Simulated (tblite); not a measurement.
**Geometry relaxation, with input and output: C₅H₁₁NOSi₂ (part 1 of 3)**

The run: geometry relaxation of C₅H₁₁NOSi₂. Method and program: GFN2-xTB geometry optimisation, gas phase (tblite 0.8.0).

It belongs to a series of runs on one base structure; here: constitutional isomer.

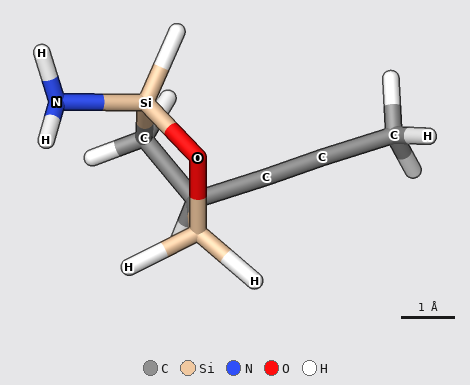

**Figure 1.** The structure as given in the input (stick view, seen at a tilt). Bond lengths as drawn: C–C 1.19 to 1.52 Å, C–H 1.09 to 1.13 Å, C–Si 1.85 Å, H–N 1.04 Å, H–Si 1.45 to 1.49 Å, N–Si 1.78 Å and O–Si 1.71 Å.

**Input file**
```
{"job": {"kind": "relax", "xc": "GFN2-xTB", "basis": "xTB"}, "charge": 0, "multiplicity": 1}
C      3.915100     0.100800     0.485900
C      2.506700    -0.243700     0.122300
C      1.389500    -0.554500    -0.163900
C      0.008600    -0.904800    -0.554700
C     -0.743200     0.306500    -1.078500
Si    -1.623300     1.063100     0.367900
N     -3.344600     1.183700    -0.069500
O     -1.367800     0.021800     1.702600
Si    -0.937000    -1.443500     0.938900
H      3.962400     0.086700     1.593300
H      4.606700    -0.616200     0.041500
H      4.125800     1.153800     0.150000
H      0.050700    -1.733100    -1.287300
H      0.053000     1.015900    -1.396200
H     -1.402200    -0.029800    -1.885400
H     -1.038300     2.382400     0.671700
H     -3.724500     2.147500     0.052500
H     -3.955500     0.497900     0.419800
H     -0.279800    -2.394200     1.810700
H     -2.207400    -2.029600     0.436800
```

The first line tells a small driver script what to run in tblite; the rest is the geometry in Å.

Run on 1 CPU thread, shared host.

Launched with:
```bash
OMP_NUM_THREADS=1 python <driver script> task.json out
```

**Output**
```
step      E/eV     max force
  0    -728.74356    2.424
  1    -728.98849    4.046
  2    -729.08632    3.438
  3    -729.21350    0.649
  4    -729.25409    0.493
  5    -729.30882    0.609
  6    -729.33285    0.536
  7    -729.36300    0.355
  8    -729.38367    0.415
  9    -729.40829    0.345
 10    -729.42507    0.308
 11    -729.43781    0.255
 12    -729.44879    0.313
 13    -729.46037    0.324
 14    -729.47063    0.214
 15    -729.47686    0.155
 16    -729.48029    0.151
 17    -729.48442    0.171
 18    -729.49004    0.219
 19    -729.49555    0.169
 20    -729.49980    0.151
 21    -729.50345    0.140
 22    -729.50710    0.154
 23    -729.51124    0.155
 24    -729.51486    0.146
 25    -729.51751    0.156
 26    -729.52007    0.144
 27    -729.52369    0.141
 28    -729.52854    0.166
 29    -729.53384    0.186
 30    -729.53863    0.221
 31    -729.54346    0.226
 32    -729.54960    0.210
 33    -729.55677    0.225
 34    -729.56245    0.146
 35    -729.56586    0.108
 36    -729.56787    0.160
 37    -729.57008    0.159
 38    -729.57249    0.109
 39    -729.57617    0.123
 40    -729.57800    0.128
 41    -729.58210    0.121
 42    -729.58510    0.124
 43    -729.58708    0.099
 44    -729.58876    0.103
 45    -729.58982    0.060
 46    -729.59074    0.053
 47    -729.59125    0.060
 48    -729.59185    0.063
 49    -729.59225    0.047
 50    -729.59269    0.050
 51    -729.59312    0.050
 52    -729.59355    0.051
 53    -729.59396    0.056
 54    -729.59435    0.060
 55    -729.59478    0.058
 56    -729.59534    0.058
 57    -729.59602    0.079
 58    -729.59676    0.070
 59    -729.59753    0.091
 60    -729.59837    0.063
 61    -729.59930    0.060
 62    -729.59991    0.067
 63    -729.60049    0.054
 64    -729.60083    0.039
 65    -729.60113    0.039
 66    -729.60148    0.056
 67    -729.60188    0.054
 68    -729.60223    0.045
 69    -729.60251    0.044
 70    -729.60278    0.047
 71    -729.60305    0.053
 72    -729.60325    0.030
 73    -729.60334    0.019
 74    -729.60338    0.019
 75    -729.60347    0.028
 76    -729.60362    0.039
 77    -729.60384    0.040
 78    -729.60407    0.028
 79    -729.60425    0.032
 80    -729.60440    0.030
 81    -729.60457    0.037
 82    -729.60474    0.037
 83    -729.60489    0.028
 84    -729.60502    0.035
 85    -729.60513    0.029
 86    -729.60523    0.023
 87    -729.60531    0.020
 88    -729.60536    0.013
 89    -729.60540    0.014
 90    -729.60545    0.021
 91    -729.60551    0.026
 92    -729.60558    0.024
 93    -729.60566    0.021
 94    -729.60574    0.019
 95    -729.60580    0.016
 96    -729.60585    0.015
 97    -729.60589    0.015
 98    -729.60595    0.018
 99    -729.60603    0.019
100    -729.60610    0.015
101    -729.60616    0.017
102    -729.60621    0.018
103    -729.60627    0.017
104    -729.60635    0.019
105    -729.60641    0.042
106    -729.60642    0.085
107    -729.60648    0.021
108    -729.60651    0.024
109    -729.60658    0.047
110    -729.60664    0.045
111    -729.60669    0.023
112    -729.60673    0.020
113    -729.60679    0.042
114    -729.60688    0.051
115    -729.60700    0.044
116    -729.60711    0.022
117    -729.60722    0.033
118    -729.60732    0.050
119    -729.60742    0.043
120    -729.60750    0.024
121    -729.60755    0.021
122    -729.60759    0.027
123    -729.60764    0.028
124    -729.60770    0.026
125    -729.60777    0.030
126    -729.60785    0.038
127    -729.60795    0.047
128    -729.60806    0.037
129    -729.60818    0.035
130    -729.60830    0.035
131    -729.60840    0.048
132    -729.60850    0.045
133    -729.60860    0.025
134    -729.60868    0.028
135    -729.60876    0.030
136    -729.60883    0.035
137    -729.60888    0.022
138    -729.60893    0.015
139    -729.60897    0.016
140    -729.60900    0.017
141    -729.60902    0.019
142    -729.60905    0.016
143    -729.60907    0.012
144    -729.60909    0.016
145    -729.60911    0.011
146    -729.60912    0.009
```

**Trajectory as extended XYZ (Å, eV, eV/Å), 25 of the 147 frames kept, from step=0 to step=146**
```
20
Properties=species:S:1:pos:R:3:forces:R:3 step=0 energy=-728.74356
C     3.9151    0.1008    0.4859   -1.4430   0.6650   0.1440
C     2.5067   -0.2437    0.1223    1.7690   0.3620   0.2760
C     1.3895   -0.5545   -0.1639   -1.1850  -0.4050  -0.5310
C     0.0086   -0.9048   -0.5547    1.5020  -0.4930  -0.1860
C    -0.7432    0.3065   -1.0785    1.0670   0.1470  -0.6520
Si   -1.6233    1.0631    0.3679   -1.5070   0.9050   1.2400
N    -3.3446    1.1837   -0.0695    0.1180   0.3260   1.0520
O    -1.3678    0.0218    1.7026    0.3350  -0.6770  -2.3030
Si   -0.9370   -1.4435    0.9389   -1.4120  -0.0460   1.7120
H     3.9624    0.0867    1.5933    0.2310  -0.0860  -0.5930
H     4.6067   -0.6162    0.0415   -0.1060   0.2320   0.1120
H     4.1258    1.1538    0.1500   -0.0690  -1.0610   0.1810
H     0.0507   -1.7331   -1.2873    0.2050   0.4200   0.0710
H     0.0530    1.0159   -1.3962   -0.8250  -0.2980  -0.5920
H    -1.4022   -0.0298   -1.8854    0.2660   0.5200  -0.0040
H    -1.0383    2.3824    0.6717   -0.1330  -0.3350   0.2420
H    -3.7245    2.1475    0.0525    0.3120  -1.3470  -0.0950
H    -3.9555    0.4979    0.4198    0.5810   0.9090  -0.5100
H    -0.2798   -2.3942    1.8107    0.0990   0.2030   0.2680
H    -2.2074   -2.0296    0.4368    0.1950   0.0600   0.1670
20
Properties=species:S:1:pos:R:3:forces:R:3 step=6 energy=-729.33285
C     3.8665    0.1083    0.4928    0.0250   0.1300   0.0390
C     2.5173   -0.2466    0.1109   -0.2150  -0.0760   0.0130
C     1.4002   -0.5773   -0.1807    0.1360  -0.0350   0.1750
C     0.0426   -0.9309   -0.5265    0.0830   0.0610  -0.4290
C    -0.7029    0.3084   -1.0612    0.2540   0.0900  -0.4630
Si   -1.6361    1.1097    0.3644   -0.1250   0.1000   0.1060
N    -3.3184    1.1979    0.0000   -0.1430   0.0680   0.0590
O    -1.3698   -0.0044    1.5529   -0.0280  -0.2700   0.0520
Si   -0.9784   -1.4883    0.9738   -0.0620  -0.0010   0.0480
H     3.9794    0.0791    1.5744   -0.0560  -0.0020   0.1050
H     4.5766   -0.5823    0.0577    0.1590  -0.2330  -0.1350
H     4.1181    1.1082    0.1468   -0.0580   0.1280  -0.0400
H     0.0873   -1.7094   -1.2952    0.0390   0.0230  -0.0470
H     0.0054    1.0185   -1.4926    0.0970  -0.0840  -0.0920
H    -1.3640    0.0250   -1.8786   -0.1060  -0.0850   0.0200
H    -1.0492    2.3773    0.7362    0.0430   0.1420   0.3060
H    -3.7398    2.1088    0.0427   -0.0630   0.0530  -0.0530
H    -3.9507    0.5244    0.4058    0.1100  -0.0090   0.0210
H    -0.2651   -2.3659    1.8803   -0.0200   0.2080   0.2450
H    -2.2242   -2.0496    0.4541   -0.0720  -0.2090   0.0700
20
Properties=species:S:1:pos:R:3:forces:R:3 step=12 energy=-729.44879
C     3.8702    0.1062    0.4935   -0.1080   0.0350   0.0390
C     2.5151   -0.2562    0.1297   -0.2430  -0.1180  -0.0830
C     1.4008   -0.6059   -0.1540    0.0600   0.1090  -0.0820
C     0.0513   -0.9295   -0.5761   -0.0590  -0.0230   0.0000
C    -0.6750    0.3377   -1.1108    0.0650  -0.1100   0.0490
Si   -1.6188    1.1371    0.3637    0.0670  -0.0040  -0.1550
N    -3.3128    1.2327    0.0404    0.0240   0.0160  -0.0570
O    -1.4063   -0.0459    1.4954   -0.0280  -0.0180  -0.0260
Si   -0.9816   -1.5218    0.9362   -0.0220   0.1050  -0.0060
H     3.9730    0.0818    1.5779    0.0760   0.0060   0.0270
H     4.5752   -0.5960    0.0492    0.0320   0.0230   0.0050
H     4.0925    1.1145    0.1400    0.0220  -0.0530   0.0020
H     0.1230   -1.7041   -1.3540   -0.0070   0.1960   0.0380
H     0.0491    1.0100   -1.5934   -0.2140  -0.1930   0.1220
H    -1.3877    0.0224   -1.8817    0.0950   0.1100   0.0950
H    -1.0569    2.3811    0.8799    0.0020  -0.1390   0.0690
H    -3.7806    2.1226    0.0189    0.0620  -0.0400  -0.0120
H    -3.9211    0.5244    0.4215    0.0760   0.0650   0.0280
H    -0.2792   -2.2505    1.9861   -0.0350   0.1640  -0.0620
H    -2.2354   -2.1498    0.4957    0.1330  -0.1320   0.0080
20
Properties=species:S:1:pos:R:3:forces:R:3 step=18 energy=-729.49004
C     3.8554    0.1014    0.5009    0.0200  -0.0550  -0.0410
C     2.5007   -0.2764    0.1349    0.1050   0.0540   0.0540
C     1.3853   -0.5941   -0.1729    0.0280  -0.0060   0.0300
C     0.0399   -0.9300   -0.5901    0.0000  -0.0260   0.1350
C    -0.6772    0.3286   -1.1141   -0.1510   0.1340   0.0850
Si   -1.6085    1.1475    0.3449    0.0130  -0.0080   0.0710
N    -3.3001    1.2459    0.0140    0.0390  -0.0420  -0.0940
O    -1.4461   -0.0537    1.4651   -0.0850   0.0100  -0.0120
Si   -0.9913   -1.5182    0.9259    0.0740  -0.0370  -0.0750
H     3.9828    0.0828    1.5871   -0.0490   0.0030  -0.1240
H     4.5718   -0.5936    0.0509   -0.0920   0.0700   0.0660
H     4.0760    1.1079    0.1349   -0.0420  -0.0800   0.0520
H     0.1280   -1.6675   -1.3908   -0.0530  -0.1100  -0.0200
H     0.0414    0.9770   -1.6069    0.0750   0.1370  -0.0490
H    -1.4005    0.0360   -1.8735   -0.0880  -0.0420  -0.0720
H    -1.0443    2.3360    0.9713    0.0450  -0.0530  -0.0360
H    -3.7705    2.1330   -0.0008    0.0170   0.0100  -0.0170
H    -3.8787    0.5433    0.4476   -0.0210   0.0880   0.0200
H    -0.2802   -2.1404    2.0227    0.1050  -0.0170   0.0560
H    -2.1889   -2.2549    0.5073    0.0590  -0.0300  -0.0290
20
Properties=species:S:1:pos:R:3:forces:R:3 step=24 energy=-729.51486
C     3.8425    0.0936    0.4995    0.0310   0.0310   0.0360
C     2.4908   -0.2791    0.1425    0.0040  -0.0020  -0.0360
C     1.3783   -0.5886   -0.1797   -0.0470  -0.0010  -0.0360
C     0.0302   -0.9170   -0.5881   -0.0230  -0.0210  -0.0410
C    -0.6964    0.3442   -1.1132    0.0590  -0.0540  -0.0150
Si   -1.6119    1.1430    0.3532   -0.0410  -0.0410   0.0130
N    -3.2918    1.2446   -0.0478   -0.0480   0.0500   0.1130
O    -1.5073   -0.0835    1.4506   -0.0180  -0.0350  -0.0080
Si   -0.9694   -1.5299    0.9298   -0.0230   0.0040   0.0820
H     3.9697    0.0801    1.5790   -0.0150  -0.0170   0.1260
H     4.5597   -0.5954    0.0581    0.0220  -0.0610  -0.0580
H     4.0559    1.0982    0.1406    0.0240   0.0800  -0.0480
H     0.0991   -1.6664   -1.3831    0.0130  -0.0040  -0.0120
H     0.0218    1.0007   -1.6058   -0.0240   0.0070  -0.0020
H    -1.4240    0.0441   -1.8720    0.0300   0.0220   0.0380
H    -1.0006    2.2930    1.0063   -0.0010  -0.0270  -0.0080
H    -3.7396    2.1441   -0.0310    0.0220   0.0990  -0.1050
H    -3.8667    0.5985    0.4727   -0.0450  -0.0160  -0.0060
H    -0.2262   -2.0822    2.0517    0.0220   0.0040  -0.0650
H    -2.1193   -2.3312    0.4949    0.0590  -0.0180   0.0340
20
Properties=species:S:1:pos:R:3:forces:R:3 step=30 energy=-729.53863
C     3.8288    0.0919    0.5101   -0.0330   0.0010  -0.0330
C     2.4804   -0.2801    0.1345   -0.0590   0.0230  -0.0070
C     1.3695   -0.5828   -0.2009    0.0600  -0.0290  -0.0480
C     0.0209   -0.9157   -0.5996    0.0250   0.0630  -0.0410
C    -0.7048    0.3528   -1.1083   -0.0440  -0.0510  -0.0300
Si   -1.6293    1.1162    0.3675    0.0010   0.0290  -0.0090
N    -3.2931    1.2974   -0.0362   -0.0230   0.0340  -0.0130
O    -1.6257   -0.1535    1.4163    0.0460  -0.0400  -0.0230
Si   -0.9349   -1.5461    0.9420    0.0020  -0.0290  -0.0480
H     3.9391    0.0710    1.5965    0.0310   0.0040  -0.0890
H     4.5341   -0.6057    0.0569    0.0550   0.0250   0.0700
H     4.0426    1.0973    0.1432    0.0440  -0.0220   0.0610
H     0.0721   -1.6713   -1.3937    0.0530   0.0900   0.0290
H    -0.0109    1.0284   -1.6164    0.0100  -0.1140   0.1250
H    -1.4461    0.0641   -1.8552   -0.0110  -0.0630  -0.0480
H    -0.9522    2.1947    1.0678    0.0210   0.0830   0.0510
H    -3.6922    2.2126   -0.1581   -0.0170  -0.0750   0.0100
H    -3.8984    0.6973    0.5031   -0.1470   0.1650  -0.0060
H    -0.1274   -1.9798    2.0673    0.0530  -0.0390   0.0050
H    -1.9775   -2.4782    0.5212   -0.0660  -0.0560   0.0450
20
Properties=species:S:1:pos:R:3:forces:R:3 step=36 energy=-729.56787
C     3.8228    0.0942    0.5099    0.0190  -0.0080   0.0080
C     2.4727   -0.2592    0.1160    0.0650  -0.0030  -0.0190
C     1.3744   -0.5819   -0.2422    0.0300   0.0770   0.0960
C     0.0165   -0.9148   -0.6078    0.0380  -0.0510   0.0200
C    -0.7356    0.3397   -1.0988   -0.0200   0.0340   0.0500
Si   -1.6606    1.0918    0.3897    0.0000  -0.0410   0.0340
N    -3.3140    1.3640    0.0021   -0.0670   0.0350  -0.0710
O    -1.6993   -0.2269    1.3803    0.0770  -0.0460  -0.0460
Si   -0.9003   -1.5795    0.9442   -0.0630  -0.0140   0.0050
H     3.9179    0.0619    1.5973   -0.0110   0.0090  -0.0480
H     4.5367   -0.6097    0.0759   -0.0320   0.0610   0.0130
H     4.0626    1.1023    0.1654    0.0040  -0.0580   0.0120
H     0.0718   -1.6589   -1.4062   -0.0230  -0.0420  -0.0810
H    -0.0301    1.0212   -1.5735   -0.0190   0.0340  -0.0380
H    -1.4610    0.0493   -1.8617    0.0190  -0.0070  -0.0010
H    -0.9178    2.1337    1.1089   -0.1230  -0.0920  -0.0440
H    -3.6527    2.2657   -0.2886    0.0770  -0.0730   0.0470
H    -4.0146    0.8604    0.5232    0.0600   0.1050   0.0400
H    -0.0155   -1.9349    2.0477   -0.0540   0.0150  -0.0410
H    -1.8791   -2.6076    0.5762    0.0220   0.0640   0.0650
```

Time and hardware: the GFN2-xTB geometry optimisation behind this (20 atoms in its input) needed 2.4 s (wall time) on one thread of Arm Neoverse N1, with a peak memory of 0.18 GiB. The machine was shared with other jobs, which can slow a run.
